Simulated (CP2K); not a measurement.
# A workflow on C3H5F2N (SMILES N=C(CF)CF), part 3 of 4

CP2K 2026.2. The steps go on from the part before.

## 4. The doublet anion: a structure relaxation at GFN2-xTB (run 3)

Input file molecule.inp:

```
&GLOBAL
    PROJECT_NAME molecule
    RUN_TYPE GEO_OPT
    PRINT_LEVEL LOW
&END

&MOTION
    &GEO_OPT
        OPTIMIZER BFGS
        MAX_ITER 100
        MAX_FORCE 4.5E-04
        RMS_FORCE 3.0E-04
    &END
    &PRINT
        &TRAJECTORY
            &EACH
                GEO_OPT 1
            &END
        &END
        &FORCES ON
            &EACH
                GEO_OPT 1
            &END
        &END
        &RESTART OFF
        &END
        &RESTART_HISTORY OFF
        &END
    &END
&END

&FORCE_EVAL
    METHOD Quickstep
    &DFT
        CHARGE -1
        MULTIPLICITY 2
        UKS T
        &QS
            METHOD XTB
            EPS_DEFAULT 1.0E-10
            &XTB
                GFN_TYPE TBLITE
                &TBLITE
                    METHOD GFN2
                &END
                CHECK_ATOMIC_CHARGES F
            &END
        &END
        &POISSON
            PERIODIC NONE
            POISSON_SOLVER ANALYTIC
        &END
        &SCF
            SCF_GUESS ATOMIC
            EPS_SCF 1.0E-06
            MAX_SCF 150
            ADDED_MOS 8
            &DIAGONALIZATION
                ALGORITHM STANDARD
            &END
            &MIXING
                METHOD DIRECT_P_MIXING
                ALPHA 0.4
            &END
            &SMEAR ON
                METHOD FERMI_DIRAC
                ELECTRONIC_TEMPERATURE [K] 300
            &END
        &END
        &PRINT
            &MOMENTS
                PERIODIC F
                REFERENCE COM
                MAX_MOMENT 1
            &END
            &MULLIKEN OFF
            &END
            &HIRSHFELD OFF
            &END
        &END
    &END
    &SUBSYS
        &CELL
            ABC [angstrom] 15.6 15.4 14.7
            PERIODIC NONE
        &END
        &COORD
            N      6.944330     8.614367     8.339988
            C      7.575578     7.882167     7.543179
            C      6.874145     6.683597     6.959936
            F      7.683058     5.992233     6.095908
            C      9.004524     8.064086     7.083520
            F      9.559533     9.172430     7.665765
            H      7.468939     9.407767     8.702636
            H      6.575579     5.993309     7.755198
            H      5.986027     6.996157     6.402012
            H      9.046349     8.201049     5.997364
            H      9.613973     7.198311     7.365070
        &END
    &END
&END
```

On the command line:

```sh
$ OMP_NUM_THREADS=1 cp2k.psmp molecule.inp > molecule.out
```

The program printed:

```text
CP2K| version string:                                       CP2K version 2026.2
 CP2K| Input file name                                              molecule.inp

 GLOBAL| Basis set file name                                           BASIS_SET
 GLOBAL| Potential file name                                           POTENTIAL
 GLOBAL| Coordinate file name                                      __STD_INPUT__
 GLOBAL| Method name                                                        CP2K
 GLOBAL| Project name                                                   molecule
 GLOBAL| Run type                                                        GEO_OPT
 GLOBAL| FFT library                                                       FFTW3
 GLOBAL| Diagonalization library                                       ScaLAPACK
 GLOBAL| Global print level                                                  LOW
 GLOBAL| Total number of message passing processes                             1
 GLOBAL| Number of threads for this process                                    1
 GLOBAL| CPU model name                                                  UNKNOWN

 GENERATE|  Preliminary Number of Bonds generated:                             0
 GENERATE|  Achieved consistency in connectivity generation.

                  #####   #####        #     #   #     #       #
                 #     # #     #      #    ##### #     #   # #####  ####
                 #     # #           #       #   ###   #       #   #    #
                 #     #  #####     #        #   #  #  #   #   #   ######
                 #   # #       #   #         #   #   # #   #   #   #
                 #    #  #     #  #          #   #  #  # # #   #    #   #
                  #### #  #####  #           #   ###   ##  #   #     ###

                                   GFN2-xTB
                                 Version 0.0

 TOTAL NUMBERS AND MAXIMUM NUMBERS

  Total number of            - Atomic kinds:                                   4
                             - Atoms:                                         11
                             - Shell sets:                                    17
                             - Shells:                                        17
                             - Primitive Cartesian functions:                 63
                             - Cartesian basis functions:                     29
                             - Spherical basis functions:                     29

  Maximum angular momentum of the orbital basis functions:                     1

 SCF PARAMETERS         Density guess:                                    ATOMIC
                        --------------------------------------------------------
                        max_scf:                                             150
                        max_scf_history:                                       0
                        max_diis:                                              4
                        --------------------------------------------------------
                        eps_scf:                                        1.00E-06
                        eps_scf_history:                                0.00E+00
                        eps_diis:                                       1.00E-01
                        eps_eigval:                                     1.00E-05
                        --------------------------------------------------------
                        level_shift [a.u.]:                             0.000000
                        added MOs                                        10    8
                        --------------------------------------------------------
                        Mixing method:                           DIRECT_P_MIXING
                        --------------------------------------------------------
                        Smear method:                                FERMI_DIRAC
                        Electronic temperature [K]:                        300.0
                        Electronic temperature [a.u.]:                  9.50E-04
                        Accuracy threshold:                             1.00E-10
                        --------------------------------------------------------
                        No outer SCF

 BFGS| Use rational function optimization for step estimation:                NO
 BFGS| Use model Hessian for initial guess:                                  YES
 BFGS| Restart Hessian:                                                       NO
 BFGS| Trust radius:                                                       0.472

 *******************************************************************************
 ***                     STARTING GEOMETRY OPTIMIZATION                      ***
 ***                                   BFGS                                  ***
 *******************************************************************************

 Extrapolation method: initial_guess

 Spin 1

 Number of electrons:                                                         19
 Number of occupied orbitals:                                                 19
 Number of molecular orbitals:                                                29

 Spin 2

 Number of electrons:                                                         18
 Number of occupied orbitals:                                                 18
 Number of molecular orbitals:                                                26

 Number of orbital functions:                                                 29
 Number of independent orbital functions:                                     29

 SCF WAVEFUNCTION OPTIMIZATION

[... 21 lines left out ...]
  Non-self consistent dispersion energy:                        0.00000443893110
[... 69 lines left out ...]
  Electronic entropic energy:                                  -0.00000014301465
[... 66 lines left out ...]
  Step     Update method      Time    Convergence         Total energy    Change
[... 47 lines left out ...]
 OPT| Maximum step size is converged                                          NO
[... 64 lines left out ...]
 TB_DIPOLE| Dipole type                                             non-periodic
[... 75 lines left out ...]
  Electrostatic energy:                                         0.16821992291020
[... 39 lines left out ...]
 OPT| Maximum gradient is converged                                           NO
[... 59 lines left out ...]
 TB_DIPOLE| Derivative [a.u.]       0.00000000       0.00000000       0.00000000
[... 76 lines left out ...]
  Fermi energy:                                                 0.00054260540976
[... 76 lines left out ...]
  *** SCF run converged in     8 steps ***
[... 38 lines left out ...]
 OPT| Convergence limit for RMS step size                           0.0015000000
[... 64 lines left out ...]
 TB_DIPOLE| Ref. Point [Bohr]      15.11108007      14.58864545      13.66605579
[... 82 lines left out ...]
  Self-consistent dispersion energy:                           -0.00800814536616
[... 41 lines left out ...]
 OPT| Convergence limit for RMS gradient                            0.0003000000
[... 70 lines left out ...]
 OPT| Total energy [hartree]                                      -21.0651892676
[... 79 lines left out ...]
  Total energy:                                               -21.38458965418925
[... 83 lines left out ...]
  Core Hamiltonian energy:                                    -21.71637845936905
[... 37 lines left out ...]
 OPT| RMS step size is converged                                              NO
[... 67 lines left out ...]
 TB_DIPOLE| Moment [a.u.]           0.47321846      -0.31482041      -0.60341771
[... 78 lines left out ...]
  Non-self consistent dispersion energy:                        0.00000536263756
[... 41 lines left out ...]
 OPT| RMS gradient is converged                                               NO
[... 70 lines left out ...]
  Electronic entropic energy:                                  -0.00000213835991
[... 66 lines left out ...]
  Step     Update method      Time    Convergence         Total energy    Change
[... 49 lines left out ...]
 OPT| Maximum step size is converged                                          NO
[... 64 lines left out ...]
 TB_DIPOLE| Dipole type                                             non-periodic
[... 76 lines left out ...]
  Electrostatic energy:                                         0.20328072361895
[... 39 lines left out ...]
 OPT| Maximum gradient is converged                                           NO
[... 60 lines left out ...]
 TB_DIPOLE| Derivative [a.u.]       0.00000000       0.00000000       0.00000000
[... 77 lines left out ...]
  Fermi energy:                                                -0.12983088654269
[... 77 lines left out ...]
  *** SCF run converged in     9 steps ***
[... 38 lines left out ...]
 OPT| Convergence limit for RMS step size                           0.0015000000
[... 62 lines left out ...]
 TB_DIPOLE| Ref. Point [Bohr]      14.90751186      14.77671889      13.50931022
[... 76 lines left out ...]
  Self-consistent dispersion energy:                           -0.00622903116652
[... 41 lines left out ...]
 OPT| Convergence limit for RMS gradient                            0.0003000000
[... 64 lines left out ...]
 OPT| Total energy [hartree]                                      -21.4993743905
[... 73 lines left out ...]
  Total energy:                                               -21.49937678107852
[... 75 lines left out ...]
  Core Hamiltonian energy:                                    -21.86658445566790
[... 37 lines left out ...]
 OPT| RMS step size is converged                                              NO
[... 62 lines left out ...]
 TB_DIPOLE| Moment [a.u.]           1.06675600       0.35054802       1.42185037
[... 75 lines left out ...]
  Non-self consistent dispersion energy:                        0.00000605759230
[... 41 lines left out ...]
 OPT| RMS gradient is converged                                              YES
[... 71 lines left out ...]
 OPT| Convergence limit for maximum step size                       0.0030000000
[... 61 lines left out ...]
  Total energy (extrapolated to T->0):                        -21.49937690166932
[... 1 line left out ...]
 TB_DIPOLE| Dipole type                                             non-periodic
 TB_DIPOLE| Ref. Point [Bohr]      14.90619771      14.76201464      13.52114419
 TB_DIPOLE| Moment [a.u.]           1.06487003       0.35183507       1.41955915
 TB_DIPOLE| Moment [Debye]          2.70662940       0.89427546       3.60815913
 TB_DIPOLE| Derivative [a.u.]       0.00000000       0.00000000       0.00000000

 ENERGY| Total FORCE_EVAL ( QS ) energy [hartree]            -21.499378010816915

 OPT| **************************************************************************
 OPT| Step number                                                             79
 OPT| Optimization method                                                   BFGS
 OPT| Total energy [hartree]                                      -21.4993780108
 OPT| Effective energy change [hartree]                            -0.0000000350
 OPT| Predicted energy change [hartree]                            -0.0000000255
 OPT| Scaling factor                                                0.0027375403
 OPT| Step size                                                     0.0012636019
 OPT| Trust radius                                                  0.4724315332
 OPT| Decrease in energy                                                     YES
 OPT| Used time [s]                                                        0.028
 OPT|
 OPT| Maximum step size                                             0.0012636019
 OPT| Convergence limit for maximum step size                       0.0030000000
 OPT| Maximum step size is converged                                         YES
 OPT|
 OPT| RMS step size                                                 0.0005008604
 OPT| Convergence limit for RMS step size                           0.0015000000
 OPT| RMS step size is converged                                             YES
 OPT|
 OPT| Maximum gradient                                              0.0000331153
 OPT| Convergence limit for maximum gradient                        0.0004500000
 OPT| Maximum gradient is converged                                          YES
 OPT|
 OPT| RMS gradient                                                  0.0000147670
 OPT| Convergence limit for RMS gradient                            0.0003000000
 OPT| RMS gradient is converged                                              YES
 OPT| **************************************************************************
 OPT| Estimated peak process memory after this step [MiB]                    141

 *******************************************************************************
 ***                    GEOMETRY OPTIMIZATION COMPLETED                      ***
 *******************************************************************************

 write_final_structure: Optimization converged, writing XYZ file gladly:
  molecule-FINAL-1_79.xyz

 write_final_structure: Optimization converged, writing CIF file gladly:
  molecule-FINAL-1_79.cif

 write_final_structure: Done!

                    Reevaluating energy at the minimum

 Extrapolation method: ASPC

 Spin 1

 Number of electrons:                                                         19
 Number of occupied orbitals:                                                 19
 Number of molecular orbitals:                                                29

 Spin 2

 Number of electrons:                                                         18
 Number of occupied orbitals:                                                 19
 Number of molecular orbitals:                                                26

 Number of orbital functions:                                                 29
 Number of independent orbital functions:                                     29

 SCF WAVEFUNCTION OPTIMIZATION

  Step     Update method      Time    Convergence         Total energy    Change
  ------------------------------------------------------------------------------
     1 TBLite/Diag 0.40E+00    0.0     0.00004547       -21.4993780108 -2.15E+01
     2 TBLite/Diag 0.40E+00    0.0     0.00000105       -21.4993780108 -7.64E-13
     3 TBLite/Diag 0.40E+00    0.0     0.00000035       -21.4993780108 -2.98E-13

  *** SCF run converged in     3 steps ***

  Core Hamiltonian energy:                                    -21.86666212086275
  Repulsive potential energy:                                   0.17545036474535
  Electrostatic energy:                                         0.20311724409771
  Self-consistent dispersion energy:                           -0.00622704135465
  Non-self consistent dispersion energy:                        0.00000605489647
  Correction for halogen bonding:                               0.00000000000000
  Electronic entropic energy:                                  -0.00000221832291
  Fermi energy:                                                -0.13017037622594

  Total energy:                                               -21.49937801081714
  Total energy (extrapolated to T->0):                        -21.49937690165569

 TB_DIPOLE| Dipole type                                             non-periodic
 TB_DIPOLE| Ref. Point [Bohr]      14.90619771      14.76201464      13.52114419
 TB_DIPOLE| Moment [a.u.]           1.06487075       0.35183630       1.41956080
 TB_DIPOLE| Moment [Debye]          2.70663121       0.89427858       3.60816331
 TB_DIPOLE| Derivative [a.u.]       0.00000000       0.00000000       0.00000000

 ENERGY| Total FORCE_EVAL ( QS ) energy [hartree]            -21.499378010817143

 MEMORY| Estimated peak process memory [MiB]                                 141

 -------------------------------------------------------------------------------
 -                                                                             -
 -                                T I M I N G                                  -
 -                                                                             -
 -------------------------------------------------------------------------------
 SUBROUTINE                       CALLS  ASD         SELF TIME        TOTAL TIME
                                MAXIMUM       AVERAGE  MAXIMUM  AVERAGE  MAXIMUM
 CP2K                                 1  1.0    0.002    0.002    3.012    3.012
 cp_geo_opt                           1  2.0    0.000    0.000    3.007    3.007
 geoopt_bfgs                          1  3.0    0.012    0.012    3.007    3.007
 cp_eval_at                          81  4.0    0.007    0.007    2.950    2.950
 qs_forces                           80  5.0    0.005    0.005    2.927    2.927
 qs_energies                         81  6.0    0.003    0.003    2.735    2.735
 scf_env_do_scf                      81  7.0    0.002    0.002    2.146    2.146
 scf_env_do_scf_inner_loop          847  8.0    0.240    0.240    2.141    2.141
 qs_scf_new_mos                     847  9.0    0.006    0.006    1.414    1.414
 cp_dbcsr_plus_fm_fm_t             2016 10.8    0.011    0.011    0.878    0.878
 dbcsr_multiply_generic            2796 12.0    0.048    0.048    0.816    0.816
 calculate_dm_sparse               1856 10.0    0.005    0.005    0.816    0.816
 rebuild_ks_matrix                  927  9.7    0.001    0.001    0.429    0.429
 build_tblite_ks_matrix             927 10.7    0.389    0.389    0.428    0.428
 init_scf_run                        81  7.0    0.001    0.001    0.411    0.411
 -------------------------------------------------------------------------------

 -------------------------------------------------------------------------------
```

It took 3.3 s on 1 thread of Arm Neoverse V2, shared host.

Steps, from the record of the run:

```csv
step,energy from the first frame kept (eV),largest force (eV/Å)
1,0.0000,2.5942
5,-0.0673,0.0442
9,13.0343,86.2131
13,0.4421,3.8873
17,-0.1098,0.8657
21,-0.1759,0.2811
25,-0.2457,0.4380
29,-0.3112,0.2530
33,-0.5374,1.8674
37,-0.9970,0.6767
41,-1.0768,0.4724
45,-1.1004,0.1599
49,-1.1173,0.1688
53,-1.1258,0.0762
57,-1.1313,0.1182
61,-1.1370,0.0836
65,-1.1400,0.0408
69,-1.1406,0.0224
73,-1.1408,0.0165
77,-1.1409,0.0033
80,-1.1409,0.0021
```

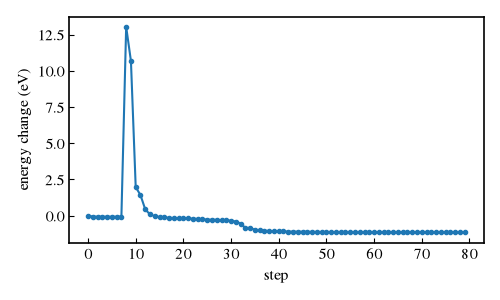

Energy along the run.

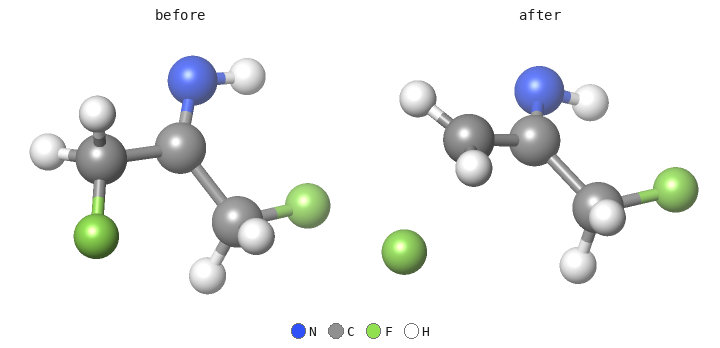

Before and after, at one scale.

After the run. Bond lengths: N1–C2 1.304 Å, C2–C3 1.388 Å, C2–C5 1.525 Å, C5–F6 1.392 Å, N1–H7 1.021 Å, C3–H8 1.074 Å, C3–H9 1.073 Å, C5–H10 1.095 Å, C5–H11 1.094 Å. Some angles: N1–C2–C3 122.9°, N1–C2–C5 122.7°, C3–C2–C5 114.3°, C2–C5–F6 113.1°, C2–N1–H7 111.9°, C2–C3–H8 121.1°, C2–C3–H9 119.5°, C2–C5–H10 109.4°, C2–C5–H11 111.8°, F6–C5–H10 106.5°. A long bond or contact: C3–F4 2.155 Å.

(Continued in part 4 of 4.)
